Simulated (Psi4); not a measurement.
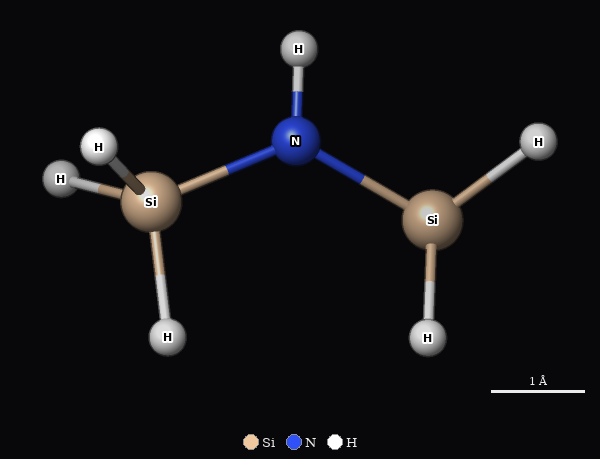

The structure (ball-and-stick view, seen at a tilt).

**Si₂NH₆: single-point calculation**

Si₂NH₆, multiplicity 2, SMILES [SiH2]N[SiH3], computed with wB97X-D/def2-SVP, UKS (Psi4 1.11).

The geometry comes from this level: PBE0-D4/def2-TZVP.

Log
```
Psi4 1.11 release

   => Loading Basis Set <=

    Name: DEF2-SVP
    Role: ORBITAL
    Keyword: BASIS

   => WB97X-D: Empirical Dispersion <=

    Chai and Head-Gordon Dispersion Correction

        s6 =       1.000000

         ---------------------------------------------------------
                                   SCF
                              UKS Reference
                        1 Threads,   1525 MiB Core
         ---------------------------------------------------------

  ==> Geometry <==

    Molecular point group: c1
    Full point group: C1

    Geometry (in Angstrom), charge = 0, multiplicity = 2:

       Center              X                  Y                   Z               Mass
    ------------   -----------------  -----------------  -----------------  -----------------
         SI          -1.026667594682     0.781726714825    -0.928284648700    27.976926534650
         N            0.371132405318     0.482226714825     0.045315351300    14.003074004430
         SI           0.785932405318    -0.964073285175     0.900315351300    27.976926534650
         H           -1.442267594682    -0.515573285175    -1.534384648700     1.007825032230
         H           -0.668667594682     1.769826714825    -1.990784648700     1.007825032230
         H            0.938332405318     1.295726714825     0.242315351300     1.007825032230
         H            2.156832405318    -1.420073285175     0.545515351300     1.007825032230
         H           -0.203967594682    -1.996973285175     0.508615351300     1.007825032230
         H            0.745832405318    -0.771273285175     2.375515351300     1.007825032230

  Running in c1 symmetry.

  Rotational constants: A =      0.92088  B =      0.10501  C =      0.09845 [cm^-1]
  Rotational constants: A =  27607.23634  B =   3148.02463  C =   2951.52028 [MHz]
  Nuclear repulsion =  147.533691464414403

  Charge       = 0
  Multiplicity = 2
  Electrons    = 41
  Nalpha       = 21
  Nbeta        = 20

  ==> Algorithm <==

  SCF Algorithm Type is PK.
  DIIS enabled.
  MOM disabled.
  Fractional occupation disabled.
  Guess Type is SAD.
  Energy threshold   = 1.00e-06
  Density threshold  = 1.00e-06
  Integral threshold = 1.00e-12

  ==> Primary Basis <==

  Basis Set: DEF2-SVP
    Blend: DEF2-SVP
    Number of shells: 40
    Number of basis functions: 80
    Number of Cartesian functions: 83
    Spherical Harmonics?: true
    Max angular momentum: 2

  ==> DFT Potential <==

   => LibXC <=

    Version 7.1.2

   => Composite Functional: WB97X-D <=

    wB97X-D Hyb-GGA Exchange-Correlation Functional

    Deriv               =              1
    GGA                 =           TRUE
    Meta                =          FALSE

    Exchange Hybrid     =           TRUE
    MP2 Hybrid          =          FALSE

   => Exchange-Correlation Functionals <=

    1.0000   wB97X-D range-separated functional

   => Exact (HF) Exchange <=

    0.7780            HF,LR [omega = 0.2000]
    0.2220               HF

   => LibXC Density Thresholds  <==

    XC_HYB_GGA_XC_WB97X_D:  1.00E-14

   => Molecular Quadrature <=

    Radial Scheme          =       TREUTLER
    Pruning Scheme         =           NONE
    Nuclear Scheme         =       TREUTLER

    Blocking Scheme        =         OCTREE
    BS radius alpha        =              1
    Pruning alpha          =              1
    Radial Points          =             35
    Spherical Points       =            110
    Total Points           =          33605
    Total Blocks           =            325
    Max Points             =            253
    Max Functions          =             79
    Weights Tolerance      =       1.00E-15

  ==> Integral Setup <==

  Using in-core PK algorithm.
   Calculation information:
      Number of atoms:                   9
      Number of AO shells:              40
      Number of primitives:             78
      Number of atomic orbitals:        83
      Number of basis functions:        80

      Integral cutoff                 1.00e-12
      Number of threads:                 1

  Performing in-core PK
  Using 15751260 doubles for integral storage.
  We computed 307228 shell quartets total.
  Whereas there are 336610 unique shell quartets.

  Computing range-separated integrals for PK
  We computed 307228 wK shell quartets total.
  Whereas there are 336610 wK unique shell quartets.

  ==> DiskJK: Disk-Based J/K Matrices <==

    J tasked:                  Yes
    K tasked:                  Yes
    wK tasked:                 Yes
    Omega:               2.000E-01
    Memory [MiB]:             1077
    Schwarz Cutoff:          1E-12

  Cached 100.0% of DFT collocation blocks in 0.066 [GiB].

  Minimum eigenvalue in the overlap matrix is 1.0661731824E-02.
  Reciprocal condition number of the overlap matrix is 2.1513806401E-03.
    Using symmetric orthogonalization.

  ==> Pre-Iterations <==

  SCF Guess: Superposition of Atomic Densities via on-the-fly atomic UHF (no occupation information).

   -------------------------
    Irrep   Nso     Nmo
   -------------------------
     A         80      80
   -------------------------
    Total      80      80
   -------------------------

  ==> Iterations <==

                        Total Energy        Delta E     RMS |[F,P]|

   @UKS iter SAD:  -636.43659010731631   -6.36437e+02   0.00000e+00
   @UKS iter   1:  -636.92218203857260   -4.85592e-01   7.16995e-03 DIIS/ADIIS
   @UKS iter   2:  -636.87235978779427    4.98223e-02   8.17760e-03 DIIS/ADIIS
   @UKS iter   3:  -637.07251583068478   -2.00156e-01   4.68067e-04 DIIS/ADIIS
   @UKS iter   4:  -637.07351497160539   -9.99141e-04   1.11242e-04 DIIS/ADIIS
   @UKS iter   5:  -637.07360328340644   -8.83118e-05   2.76101e-05 DIIS
   @UKS iter   6:  -637.07361142906984   -8.14566e-06   7.86004e-06 DIIS
   @UKS iter   7:  -637.07361259104050   -1.16197e-06   2.57138e-06 DIIS
   @UKS iter   8:  -637.07361272049081   -1.29450e-07   8.11895e-07 DIIS
  Energy and wave function converged.

  ==> Post-Iterations <==

   Electrons on quadrature grid:
      Nalpha   =   20.9994944651 ; deviation = -5.055e-04
      Nbeta    =   19.9996039685 ; deviation = -3.960e-04
      Ntotal   =   40.9990984336 ; deviation = -9.016e-04

   @Spin Contamination Metric:   1.937817289E-03
   @S^2 Expected:                7.500000000E-01
   @S^2 Observed:                7.519378173E-01
   @S   Expected:                5.000000000E-01
   @S   Observed:                5.000000000E-01

    Orbital Energies [Eh]
    ---------------------

    Alpha Occupied:

       1A    -66.271747     2A    -66.266275     3A    -14.438216
       4A     -5.409570     5A     -5.404723     6A     -3.758397
       7A     -3.757134     8A     -3.756690     9A     -3.754769
      10A     -3.752218    11A     -3.751056    12A     -0.947980
      13A     -0.649061    14A     -0.628066    15A     -0.533154
      16A     -0.473107    17A     -0.453313    18A     -0.432716
      19A     -0.419966    20A     -0.382811    21A     -0.262285

    Alpha Virtual:

      22A      0.079681    23A      0.124158    24A      0.136295
      25A      0.148154    26A      0.159238    27A      0.167689
      28A      0.189953    29A      0.201876    30A      0.265958
      31A      0.324647    32A      0.383120    33A      0.390147
      34A      0.413821    35A      0.436861    36A      0.456611
      37A      0.479436    38A      0.497662    39A      0.541190
      40A      0.562503    41A      0.592934    42A      0.604996
      43A      0.614575    44A      0.636681    45A      0.661047
      46A      0.704600    47A      0.739096    48A      0.797490
      49A      0.928498    50A      0.949304    51A      0.973091
      52A      0.998869    53A      1.005422    54A      1.012522
      55A      1.040052    56A      1.123659    57A      1.226810
      58A      1.461485    59A      1.489866    60A      1.547238
      61A      1.611351    62A      1.639681    63A      1.701774
      64A      1.715181    65A      1.761065    66A      1.785359
      67A      1.801362    68A      1.818598    69A      2.016670
      70A      2.081288    71A      2.113474    72A      2.186540
      73A      2.256023    74A      2.272623    75A      2.291948
      76A      2.399816    77A      2.617039    78A      2.699408
      79A      2.772290    80A      3.286187

    Beta Occupied:

       1A    -66.271769     2A    -66.263442     3A    -14.435497
       4A     -5.409599     5A     -5.401313     6A     -3.758454
       7A     -3.757157     8A     -3.756710     9A     -3.750247
      10A     -3.748925    11A     -3.746492    12A     -0.939996
      13A     -0.645106    14A     -0.615622    15A     -0.525660
      16A     -0.464810    17A     -0.447175    18A     -0.429616
      19A     -0.412817    20A     -0.361759

    Beta Virtual:

      21A     -0.018097    22A      0.084693    23A      0.133314
      24A      0.138180    25A      0.154550    26A      0.162736
      27A      0.172946    28A      0.195585    29A      0.206217
      30A      0.266710    31A      0.325562    32A      0.384432
      33A      0.392266    34A      0.414280    35A      0.447297
      36A      0.473608    37A      0.486126    38A      0.509663
      39A      0.545987    40A      0.576527    41A      0.597982
      42A      0.616093    43A      0.626267    44A      0.645133
      45A      0.667061    46A      0.715596    47A      0.758280
      48A      0.802839    49A      0.935113    50A      0.956197
      51A      0.976684    52A      1.004396    53A      1.012216
      54A      1.019857    55A      1.041888    56A      1.129166
      57A      1.229439    58A      1.461747    59A      1.492881
      60A      1.555570    61A      1.615041    62A      1.642581
      63A      1.707110    64A      1.721759    65A      1.762460
      66A      1.793574    67A      1.802000    68A      1.819222
      69A      2.017611    70A      2.082173    71A      2.120129
      72A      2.190909    73A      2.258303    74A      2.278161
      75A      2.292364    76A      2.410510    77A      2.625426
      78A      2.708658    79A      2.776253    80A      3.289459

    Final Occupation by Irrep:
              A
    DOCC [    20 ]
    SOCC [     1 ]
    NA   [    21 ]
    NB   [    20 ]

  @UKS Final Energy:  -637.07361272049081

   => Energetics <=

    Nuclear Repulsion Energy =            147.5336914644144031
    One-Electron Energy =               -1173.5738550535170361
    Two-Electron Energy =                 425.4816314563041715
    DFT Exchange-Correlation Energy =     -36.5121512128955246
    Empirical Dispersion Energy =          -0.0029293747969865
    VV10 Nonlocal Energy =                  0.0000000000000000
    Total Energy =                       -637.0736127204909280

  UHF NO Occupations:
  HONO-2 :   19  A 1.9998742
  HONO-1 :   20  A 1.9992577
  HONO-0 :   21  A 1.0000000
  LUNO+0 :   22  A 0.0007423
  LUNO+1 :   23  A 0.0001258
  LUNO+2 :   24  A 0.0000506
  LUNO+3 :   25  A 0.0000236

Computation Completed

Properties will be evaluated at   0.000000,   0.000000,   0.000000 [a0]

Properties computed using the SCF density matrix

 Multipole Moments:

 ------------------------------------------------------------------------------------
     Multipole            Electronic (a.u.)      Nuclear  (a.u.)        Total (a.u.)
 ------------------------------------------------------------------------------------

 L = 1.  Multiply by 2.5417464519 to convert [e a0] to [Debye]
 Dipole X            :         -1.1140962            1.4243407            0.3102445
 Dipole Y            :          1.7663198           -1.5412695            0.2250503
 Dipole Z            :          0.0259954            0.1368717            0.1628671
 Magnitude           :                                                    0.4164432

 ------------------------------------------------------------------------------------

	total time  =          3 seconds =       0.05 minutes

  Variable Map:
  ----------------------------------------------------------------------------
  "CURRENT ENERGY"                       =>    -637.073612720491
  "CURRENT REFERENCE ENERGY"             =>    -637.073612720491
  "DD SOLVATION ENERGY"                  =>       0.000000000000
  "DFT FUNCTIONAL TOTAL ENERGY"          =>    -637.070683345694
  "DFT TOTAL ENERGY"                     =>    -637.073612720491
  "DFT VV10 ENERGY"                      =>       0.000000000000
  "DFT XC ENERGY"                        =>     -36.512151212896
  "DISPERSION CORRECTION ENERGY"         =>      -0.002929374797
  "GRID ELECTRONS ALPHA"                 =>      20.999494465122
  "GRID ELECTRONS BETA"                  =>      19.999603968464
  "GRID ELECTRONS TOTAL"                 =>      40.999098433587
  "NUCLEAR REPULSION ENERGY"             =>     147.533691464414
  "ONE-ELECTRON ENERGY"                  =>   -1173.573855053517
  "PCM POLARIZATION ENERGY"              =>       0.000000000000
  "PE ENERGY"                            =>       0.000000000000
  "SCF ITERATION ENERGY"                 =>    -637.073612720491
  "SCF ITERATIONS"                       =>       8.000000000000
  "SCF TOTAL ENERGY"                     =>    -637.073612720491
  "TWO-ELECTRON ENERGY"                  =>     425.481631456304
  "WB97X-D DISPERSION CORRECTION ENERGY" =>      -0.002929374797
  "XC GRID RADIAL POINTS"                =>      35.000000000000
  "XC GRID SPHERICAL POINTS"             =>     110.000000000000
  "XC GRID TOTAL POINTS"                 =>   33605.000000000000

  Array Variable Map:
  ----------------------------------------------------------------------------
  "CURRENT DIPOLE"                       =>       0.310244461002 ... 0.162867092114 1 by 3
  "SCF DIPOLE"                           =>       0.310244461002 ... 0.162867092114 1 by 3
  "SCF TOTAL ENERGIES"                   =>    -636.436590107316 ... -637.073612720491 1 by 9

    Psi4 run time: 0:00:02.81
```

This output came from the following input.

The input (job.dat)
```
memory 1600 MB

molecule geom {
  0 2
  Si    -1.200900     0.925300    -0.948400
  N      0.196900     0.625800     0.025200
  Si     0.611700    -0.820500     0.880200
  H     -1.616500    -0.372000    -1.554500
  H     -0.842900     1.913400    -2.010900
  H      0.764100     1.439300     0.222200
  H      1.982600    -1.276500     0.525400
  H     -0.378200    -1.853400     0.488500
  H      0.571600    -0.627700     2.355400
  units angstrom
  symmetry c1
}

set {
  basis def2-SVP
  reference uks
  puream true
  scf_type pk
  dft_radial_points 35
  dft_spherical_points 110
  maxiter 100
}

e, wfn = energy("wb97x-d", return_wfn=True)
print_variables()
```

Run as:
```bash
psi4 job.dat job.out -n 1
```

Key numbers

```json
{"quantity": "outcome", "value": "converged"}
{"quantity": "total energy", "value": "−637.073613 hartree"}
{"quantity": "dispersion energy", "value": "−0.002929 hartree"}
{"quantity": "basis functions", "value": "80"}
{"quantity": "⟨S²⟩", "value": "0.752"}
{"quantity": "dipole moment", "value": "1.06 D"}
{"quantity": "hardware", "value": "1 thread of Intel Xeon (Granite Rapids), 12 GiB of memory available, shared host"}
{"quantity": "wall time", "value": "3.6 s"}
{"quantity": "peak memory", "value": "0.38 GiB"}
```
